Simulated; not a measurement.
# CuAs3 (built on the sites of a database entry of Sb3Au): following an unstable mode, part 2 of 2

Wanted: the energy along a soft mode of CuAs3 (built on the sites of a database entry of Sb3Au) and the structure at the end.

DFT PBEsol, scalar-relativistic, plane waves, PAW.

So far, highest frequency on the path or at a solved wavevector (cm⁻¹): step 2 (phonons on a q mesh) 189. Also lowest frequency on the path (cm⁻¹): step 2 -119.

The structure was built from a prototype and need not be the compound's stable phase.

## (6) Relaxation from the frozen mode

Starting from the lowest point found, all atoms and the cell are let go, so that strain and other modes of the same symmetry can join in.

Input file input.yaml:

```yaml
crystal:
  lattice:
    - [-2.5894909673, 2.5894909673, 2.5894909673]
    - [2.5894909673, -2.5894909673, 2.5894909673]
    - [2.5894909673, 2.5894909673, -2.5894909673]
  atoms:
    - { symbol: As, position: [0.0077235257, 0.5, 0.5077235257] }
    - { symbol: As, position: [0.5, 0.0, 0.5] }
    - { symbol: As, position: [0.4922764743, 0.5, -0.0077235257] }
    - { symbol: Cu, position: [0.0, 0.0, 0.0] }
kpoints:
  mp_grid: { grid: [10, 10, 10] }
hamiltonian:
  xc: pbesol
scf:
  occupations: { method: methfessel_paxton, width: 0.15 }
output:
  forces: true
  stress: true
  eigenvalues: true
relax:
  adjacent_minimum: "off"
  f_tol: 0.002
  max_steps: 120
  cell: { stress_tol: 0.03 }
```

On the command line:

```sh
> dft run input.yaml --threads 8 --pin off --max-ram 14336MiB --backend cpu --events-out ev --progress --plain --runs-dir out
```

Numbers of over 12 decimals in the logs are rounded to 6 here.

The program printed:

```text
[...]
Crystal: 4 atoms, lattice volume = 69.455 Å³
Basis set: ecut = 420 eV, 1409 PW (Γ), exchange–correlation on 60×60×60 points (8 copies of the dense FFT grid, shifted against one another)
Bands: 39, of which v1, the nominal top of the filled ones, is band 32 counted from 1 (31 counted from 0)
Symmetry: 8 space group operations
[...]
k-points: 102 of 1000 (time reversal used)
[...]
SCF iter   1: F=—  HF=-21027.248470 eV  |F-HF|=—  |Δ(HF+E_count)|=         —  Δρ=7.37e-3  dr2=2.12e-2  ethr=1.77e-3  ⟨swp⟩=5.4  Hψ=13724  notcnv=0  defer=24
[...]
SCF iter   7: F=-21027.244620 eV  HF=-21027.244620 eV  |F-HF|=1.81e-8  |Δ(HF+E_count)|=   1.38e-7  S|Δr|=    0.00e0  Δρ=8.49e-6  dr2=5.92e-8  ethr=1.56e-10  ⟨swp⟩=6.3  Hψ=18789  notcnv=0
SCF 1 converged in 7 iterations: F = -21027.244620 eV  dr2 = 5.92e-8
[...]
relax step   1: F+E_penalty+E_count = -21027.24461955 eV  Δ(F+E_penalty+E_count) = +0.000e0 eV  max|allowed force component| = 6.260e-3 eV/Å  Δτ_max = 0.0000 Å  P = +0.243 GPa  Ω = 69.455 Å³  (7 SCF iters, dr2 threshold 1.00e-7 eV, accepted)
Crystal: 4 atoms, lattice volume = 69.646 Å³
[...]
SCF iter   5: F=-21027.245521 eV  HF=-21027.245521 eV  |F-HF|=7.18e-8  |Δ(HF+E_count)|=   1.71e-7  S|Δr|=    0.00e0  Δρ=7.53e-6  dr2=3.96e-8  ethr=6.25e-10  ⟨swp⟩=5.1  Hψ=16964  notcnv=0
SCF 2 converged in 5 iterations: F = -21027.245521 eV  dr2 = 3.96e-8
relax step   2: F+E_penalty+E_count = -21027.24552105 eV  Δ(F+E_penalty+E_count) = -9.015e-4 eV  max|allowed force component| = 3.045e-2 eV/Å  Δτ_max = 0.0017 Å  P = -0.015 GPa  Ω = 69.646 Å³  energy of the carried Pulay correction = -4.748e-5 eV  (5 SCF iters, dr2 threshold 4.00e-7 eV, accepted)
Crystal: 4 atoms, lattice volume = 69.687 Å³
[...]
SCF iter   5: F=-21027.245993 eV  HF=-21027.245994 eV  |F-HF|=6.72e-8  |Δ(HF+E_count)|=   1.23e-7  S|Δr|=    0.00e0  Δρ=1.01e-5  dr2=5.80e-8  ethr=2.27e-10  ⟨swp⟩=5.1  Hψ=17018  notcnv=0
SCF 3 converged in 5 iterations: F = -21027.245993 eV  dr2 = 5.80e-8
relax step   3: F+E_penalty+E_count = -21027.24599347 eV  Δ(F+E_penalty+E_count) = -4.724e-4 eV  max|allowed force component| = 4.233e-2 eV/Å  Δτ_max = 0.0049 Å  P = -0.010 GPa  Ω = 69.687 Å³  energy of the carried Pulay correction = -5.746e-5 eV  (5 SCF iters, dr2 threshold 1.45e-7 eV, accepted)
[...]
relax step   4: F+E_penalty+E_count = -21027.24677825 eV  Δ(F+E_penalty+E_count) = -7.848e-4 eV  max|allowed force component| = 2.472e-2 eV/Å  Δτ_max = 0.0147 Å  P = +0.001 GPa  Ω = 69.836 Å³  energy of the carried Pulay correction = -9.429e-5 eV  (6 SCF iters, dr2 threshold 1.12e-7 eV, accepted)
[...]
relax step   5: F+E_penalty+E_count = -21027.24689380 eV  Δ(F+E_penalty+E_count) = -1.156e-4 eV  max|allowed force component| = 2.470e-4 eV/Å  Δτ_max = 0.0051 Å  P = -0.007 GPa  Ω = 69.901 Å³  energy of the carried Pulay correction = -1.104e-4 eV  (5 SCF iters, dr2 threshold 8.13e-8 eV, accepted)
Basis set: ecut = 420 eV, 1409 PW (Γ), exchange–correlation on 64×64×64 points (8 copies of the dense FFT grid, shifted against one another)
[...]
SCF iter   7: F=-21027.247010 eV  HF=-21027.247010 eV  |F-HF|=3.64e-12  |Δ(HF+E_count)|=  7.28e-12  S|Δr|=    0.00e0  Δρ=2.85e-8  dr2=8.28e-13  ethr=1.00e-12  ⟨swp⟩=5.0  Hψ=17130  notcnv=0
SCF 6 converged in 7 iterations: F = -21027.247010 eV  dr2 = 8.28e-13
relax step   6: F+E_penalty+E_count = -21027.24700996 eV  Δ(F+E_penalty+E_count) = -1.162e-4 eV  max|allowed force component| = 2.697e-4 eV/Å  Δτ_max = 0.0000 Å  P = -0.007 GPa  Ω = 69.901 Å³  stress off target by 2.50e-2 GPa  SCF on the basis re-selected at this cell (its energy is not comparable with the rows above)  (7 SCF iters)
basis re-selected at this cell: Δ(F+E_penalty+E_count) = -1.162e-4 eV, ΔP = -0.000 GPa vs the last step (what re-selecting the basis moved, of the pressure what is left beyond the Pulay correction that the steps carried, after the strain that the cell walked since its last selection, with what the two solves' SCF thresholds leave and, on support functions, any second-order correction that the steps lacked; it is no measure of the basis error at this ecutwfc). The dense FFT grid was sized anew with the basis: this SCF ran on 32×32×32 points, the steps before it on 30×30×30, so part of this shift can come from that change (see relax.cell in the input reference). [rest of the remark cut]
SCF converged after 7 iterations
[...]
Free energy (F): -21027.247010 eV
[...]
Internal energy: -21027.246587 eV  (E = F + TS)
E sigma→0 (E₀):  -21027.246904 eV
Entropy (-TS):   -0.000423 eV (-0.106 meV/atom)
Fermi energy:    12.596252 eV
[...]
--- Forces (eV/Å), atoms counted from 1 ---
  atom   1  As     0.00000000    -0.00026971    -0.00000000
  atom   2  As     0.00000000     0.00000000    -0.00000000
  atom   3  As    -0.00000000     0.00026971     0.00000000
  atom   4  Cu     0.00000000     0.00000000     0.00000000
  max |Σ_I F_I| component: 1.52e-17 eV/Å
--- Stress (GPa, compression-positive) ---
        0.002178       0.000000       0.000000
        0.000000      -0.024971       0.000000
        0.000000       0.000000       0.002178
  P = ⅓ Tr σ = -0.0069 GPa (-0.069 kbar)
--- Band table (eV; the first three rows and the last of 102) ---
  k-point 0: bands = [... 28 lower, 9.9839, 9.9968, 10.7332, 10.7332, 10.7416, 13.4554, 16.3328, 16.3328, ... 3 higher]
  k-point 1: bands = [... 28 lower, 9.6736, 9.7954, 10.4838, 10.6392, 11.2398, 13.9977, 16.5086, 16.7152, ... 3 higher]
  k-point 2: bands = [... 28 lower, 9.8065, 9.9564, 10.4096, 10.5004, 12.1620, 14.9587, 16.8366, 17.1055, ... 3 higher]
  k-point 101: bands = [... 28 lower, 9.8749, 9.8764, 12.5733, 12.5733, 12.6685, 15.0415, 19.8630, 19.8630, ... 3 higher]
--- Relaxed structure (5 steps of the walk, 5 accepted, 1 SCFs on fresh bases) ---
  F+E_penalty+E_count = -21027.24700996 eV   max|allowed force component| = 2.697e-4 eV/Å   (the final SCF, on the basis selected at the relaxed cell)
  cell:  # Å, volume = 69.9008 Å³
    - [-2.585164, 2.614845, 2.585164]
    - [2.585164, -2.614845, 2.585164]
    - [2.585164, 2.614845, -2.585164]
  atoms:
    - { symbol: As, position: [0.012826, 0.5, 0.512826] }
    - { symbol: As, position: [0.5, 0, 0.5] }
    - { symbol: As, position: [0.487174, 0.5, -0.012826] }
    - { symbol: Cu, position: [0, 0, 0] }
```

Elapsed: 21 s, on 8 threads of Arm Neoverse V2, shared host; peak memory 0.6 GiB.

Relaxation path:

```csv
step,energy less that of the first step (eV),largest force component (eV/Å),pressure (GPa),volume (Å³)
1,0.0000,0.0063,0.24,69.45
2,-0.0009,0.0305,-0.02,69.65
3,-0.0014,0.0423,-0.01,69.69
4,-0.0022,0.0247,0.00,69.84
5,-0.0023,0.0002,-0.01,69.90
6*,-0.0024,0.0003,-0.01,69.90
```

Relaxation steps marked * repeat the geometry before them on a plane-wave basis chosen anew for their cell, so energy and pressure can jump there.

The run keeps the 8 symmetry operations that it works with, so distortions that break them were not tested.

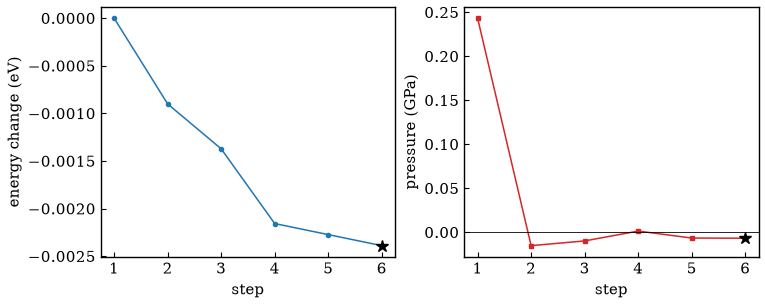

Energy and pressure along the relaxation. Stars mark steps on a basis chosen anew.

```csv
"conventional cell, symmetrised",before,after,change
a (Å),5.179,5.170,-0.2 %
b (Å),5.179,5.170,-0.2 %
c (Å),5.179,5.230,+1.0 %
volume (Å³/atom),17.36,17.48,+0.6 %
```

The atoms that moved most (Å, as changes of fractional coordinates times the final cell):

```csv
atom,dx,dy,dz,length
As1,0.000,0.027,0.000,0.027
As3,0.000,-0.027,0.000,0.027
```

The relaxed structure:

```xyz
4
Lattice="-2.5852 2.6148 2.5852 2.5852 -2.6148 2.5852 2.5852 2.6148 -2.5852" Properties=species:S:1:pos:R:3 pbc="T T T"
As    2.5852    0.0671    0.0000
As    0.0000    2.6148    0.0000
As    0.0000   -0.0671    2.5852
Cu    0.0000    0.0000    0.0000
```

Numbers from this step:

- pressure: -0.006872 GPa
- volume per atom: 17.48 Å³

The distorted start has space group I-4m2; the relaxation ends in I-4m2.

## (7) The new phase in its own primitive cell

The relaxed structure is symmetrised, reduced to its primitive cell and relaxed tightly, as its phonons need.

input.yaml, the sections that differ from step 6:

```yaml
crystal:
  lattice:
    - [-2.5851639641, 2.5851639641, 2.6148448874]
    - [2.5851639641, -2.5851639641, 2.6148448874]
    - [2.5851639641, 2.5851639641, -2.6148448874]
  atoms:
    - { symbol: As, position: [0.5128258194, 0.0128258194, 0.5] }
    - { symbol: As, position: [0.5, 0.5, 0.0] }
    - { symbol: As, position: [0.9871741806, 0.4871741806, 0.5] }
    - { symbol: Cu, position: [0.0, 0.0, 0.0] }
relax:
  adjacent_minimum: "off"
  f_tol: 0.001
  max_steps: 60
  cell: { stress_tol: 0.01 }
# kpoints, hamiltonian, scf, output: as in step 6
```

The program printed:

```text
[...]
Crystal: 4 atoms, lattice volume = 69.901 Å³
Basis set: ecut = 420 eV, 1409 PW (Γ), exchange–correlation on 64×64×64 points (8 copies of the dense FFT grid, shifted against one another)
Bands: 39, of which v1, the nominal top of the filled ones, is band 32 counted from 1 (31 counted from 0)
Symmetry: 8 space group operations
[...]
k-points: 102 of 1000 (time reversal used)
[...]
--- Relaxed structure (2 steps of the walk, 2 accepted, 1 SCFs on fresh bases) ---
[...]
cell:  # Å, volume = 69.8942 Å³
    - [-2.585186, 2.585186, 2.614555]
    - [2.585186, -2.585186, 2.614555]
    - [2.585186, 2.585186, -2.614555]
  atoms:
    - { symbol: As, position: [0.512809, 0.012809, 0.5] }
    - { symbol: As, position: [0.500000, 0.500000, 0] }
    - { symbol: As, position: [0.987191, 0.487191, 0.5] }
    - { symbol: Cu, position: [0, 0, 0] }
[key lines of the parts left out:]
SCF converged after 6 iterations
Free energy (F): -21027.247011 eV
Fermi energy:    12.597794 eV
P = ⅓ Tr σ = 0.0008 GPa (0.008 kbar)
```

The job ended after 11 s (8 threads; peak memory 0.59 GiB; 79 s of CPU time).

Little changed from the start: no atom moved by 0.005 Å and no cell edge by 0.1 %.

Numbers from this step:

- pressure: 7.58e-4 GPa
- volume per atom: 17.47 Å³

The largest force component left is 0.92 meV/Å and the pressure is 0.001 GPa, within the tolerances set. The cell now holds 17.47 Å³/atom.

## (8) Modes of the new phase

A relaxed structure may still be a saddle point, so its zone-centre modes are computed. No field response is asked, since the mesh shows no gap.

input.yaml, the sections that differ from step 7:

```yaml
crystal:
  lattice:
    - [-2.5851859607, 2.5851859607, 2.6145549288]
    - [2.5851859607, -2.5851859607, 2.6145549288]
    - [2.5851859607, 2.5851859607, -2.6145549288]
  atoms:
    - { symbol: As, position: [0.5128094591, 0.0128094591, 0.5] }
    - { symbol: As, position: [0.5, 0.5, 0.0] }
    - { symbol: As, position: [0.9871905409, 0.4871905409, 0.5] }
    - { symbol: Cu, position: [0.0, 0.0, 0.0] }
output:
  eigenvalues: true
phonons:
  method: dfpt
# kpoints, hamiltonian, scf: as in step 7
# relax: removed
```

The program printed:

```text
zone centre: on kpoints.mp_grid the ground state, and the responses unless they are solved on pairs of k-points, stand on 171 of the mesh's 1000 k-points, reduced under 4 symmetry operations, with k and −k counted as one. Each operation leaves every solved displacement unchanged or reverses it
[...]
Crystal: 4 atoms, lattice volume = 69.894 Å³
Basis set: ecut = 420 eV, 1409 PW (Γ), exchange–correlation on 64×64×64 points (8 copies of the dense FFT grid, shifted against one another)
Bands: 39, of which v1, the nominal top of the filled ones, is band 32 counted from 1 (31 counted from 0)
Symmetry: 8 space group operations
k-points: 171 of 1000 (irreducible under 4 space group operations, time reversal used)
[...]
SCF iter   1: F=—  HF=-21027.250956 eV  |F-HF|=—  |Δ(HF+E_count)|=         —  Δρ=7.33e-3  dr2=2.12e-2  ethr=1.77e-3  ⟨swp⟩=5.4  Hψ=23034  notcnv=0  defer=35
[...]
SCF iter  11: F=-21027.247011 eV  HF=-21027.247011 eV  |F-HF|=0.00e0  |Δ(HF+E_count)|=    0.00e0  S|Δr|=    0.00e0  Δρ=2.96e-8  dr2=8.92e-13  ethr=1.00e-12  ⟨swp⟩=8.5  Hψ=33261  notcnv=0
SCF 1 converged in 11 iterations: F = -21027.247011 eV  dr2 = 8.92e-13
[...]
DFPT response loops at Γ: preconditioner auto → Kerker (q_TF=auto, 2.689 Å⁻¹) (partly filled bands, converged f_vac=0.000); β = 1.00, the filter's whole step (`scf.mixing.beta` (0.50) is not read by the response loops under this deck's `scf.mixing.preconditioner`; to damp them name `kerker` or `kerker_dos`, under which they read `scf.mixing.beta`, and type it under 1.00, their step now; both keys bind the ground state too); Broyden in place of MSR1
SCF converged after 11 iterations
[...]
Free energy (F): -21027.247011 eV
[...]
Internal energy: -21027.246576 eV  (E = F + TS)
E sigma→0 (E₀):  -21027.246902 eV
Entropy (-TS):   -0.000435 eV (-0.109 meV/atom)
Fermi energy:    12.597793 eV
[...]
--- Band table (eV; the first three rows and the last of 171) ---
  k-point 0: bands = [... 28 lower, 9.9853, 9.9982, 10.7347, 10.7347, 10.7428, 13.4571, 16.3345, 16.3345, ... 3 higher]
  k-point 1: bands = [... 28 lower, 9.6791, 9.7982, 10.4513, 10.6455, 11.2418, 14.0117, 16.4988, 16.5817, ... 3 higher]
  k-point 2: bands = [... 28 lower, 9.8250, 9.9421, 10.4136, 10.4733, 12.1757, 14.9821, 16.8744, 16.9195, ... 3 higher]
  k-point 170: bands = [... 28 lower, 9.8762, 9.8778, 12.5754, 12.5754, 12.6693, 15.0437, 19.8648, 19.8648, ... 3 higher]
--- Phonons (Γ-DFPT): 7 representative perturbations + reference, on 171 of 1000 k-points (Σ response iterations 23) ---
  k mesh reduced under 4 symmetry operations, with k and −k counted as one. Each operation leaves every solved displacement unchanged or reverses it
  ASR residual: 1.358e-3 → 0.000e0 eV/Å²; symmetrization residual: 6.544e-5 eV/Å²
  ASR residual per site (eV/Å²): 9.07e-5 4.27e-5 9.07e-5 1.36e-3
[...]
non-analytic LO–TO correction: not included (Born effective charges unavailable; polar crystals: no LO–TO splitting at Γ)
```

It took 59 s on 8 threads; peak memory 1.7 GiB.

This step gave:

| Property | Result |
| --- | --- |
| sum-rule residual before enforcement | 0.001358 eV/Å² |
| point group | -42m |
| highest optical mode at the zone centre (no LO-TO term) | 151.8 cm⁻¹ |
| lowest optical zone-centre mode | 24.93 cm⁻¹ |

Patterns of degenerate modes are one choice out of their space. The modes at Γ (shares of kinetic energy by element, %):

```csv
mode,frequency (cm⁻¹),symmetry,As %,Cu %
1,0.0,acoustic,78,22
2,0.0,acoustic,78,22
3,0.0,acoustic,78,22
4,24.9,E,100,0
5,24.9,E,100,0
6,89.3,B2,93,7
7,93.0,E,88,12
8,93.0,E,88,12
9,137.8,B2,29,71
10,149.1,A1,100,0
11,151.8,E,34,66
12,151.8,E,34,66
```

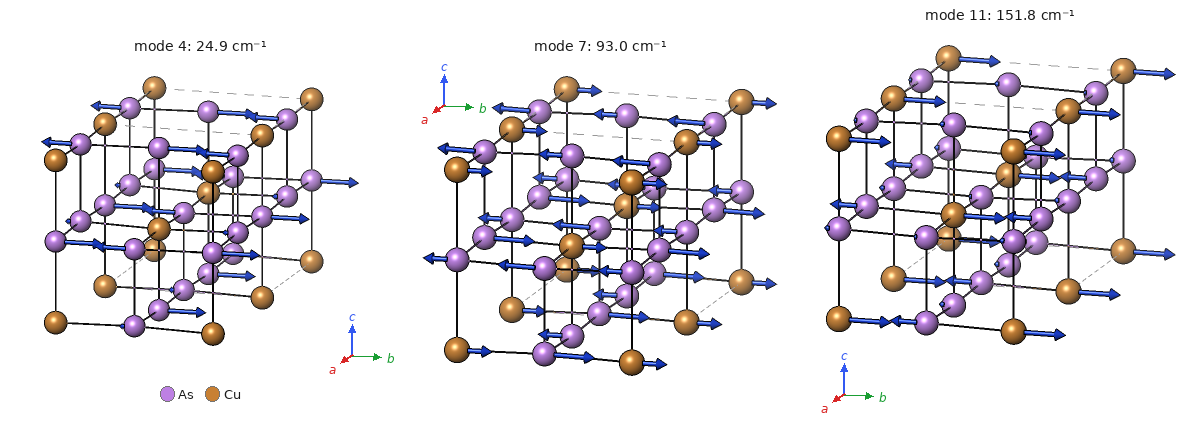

Displacement patterns of modes 4, 7 and 11 at Γ; arrows are exaggerated. 2×1×1 conventional cells are drawn. Some periodic images of atoms are drawn too.

Before it was imposed, the acoustic sum rule was missed by 0.0014 eV/Å². Small misses are needed for a sound result but don't prove that mesh and cutoff are converged. The lowest optical mode is real, 24.9 cm⁻¹.

## (9) What came out

```json
{
 "unstable mode of the parent": "q = (0, 0, 0), 51i cm⁻¹",
 "depth at the lowest point sampled": "0.28 meV/atom",
 "largest atomic shift at that point": "0.04 Å",
 "space group reached (within 0.01 Å)": "I-4m2",
 "energy gained over the parent (first relaxation, on the mesh of the frozen mode)": "0.925 meV/atom",
 "volume per atom, phase reached": "17.5 Å³",
 "lowest optical zone-centre mode, phase reached": "24.9 cm⁻¹",
 "highest optical mode at the zone centre (no LO-TO term), phase reached": "152 cm⁻¹"
}
```

In words: Along this mode the structure falls into I-4m2, 0.925 meV/atom below the parent. At the parent's cell the well is 0.28 meV/atom deep on the steps tried, with its lowest point at a shift of 0.04 Å. Relaxing atoms and cell changes the gain by +0.65 meV/atom against the lowest step (energies at zero smearing). Most of the total comes from this relaxation. The new phase has no imaginary mode at the zone centre of its cell; other wavevectors were not checked. How so shallow a well moves with the k mesh was not tested. Of the 4 patterns followed to their end from this parent, this one ends 0.682 meV/atom above the lowest, Fmm2. Another end point lies within 1 meV/atom; how such a difference moves with mesh and cutoff was not tested. Each path keeps the symmetry of its pattern, so a lower phase may lie along a pattern not tried. The q mesh stands for a supercell only 9.0 Å across, so branches between the solved wavevectors are rough. With no gap, or one that is small against the smearing, the frequencies hang on the k mesh and the smearing, most of all near Kohn anomalies. The starting cell was built on a prototype and not taken from a measurement, so the phase need not exist.

[Logs are printed without paths, hosts, clocks, repeated set-up lines and the standing remarks that a program may print on its own settings, such as how far it seeks lower states.]

[Hosts, paths, dates, database ids (printed as entryN), source tags and the programs' standing remarks are cut or masked in the printed files.]
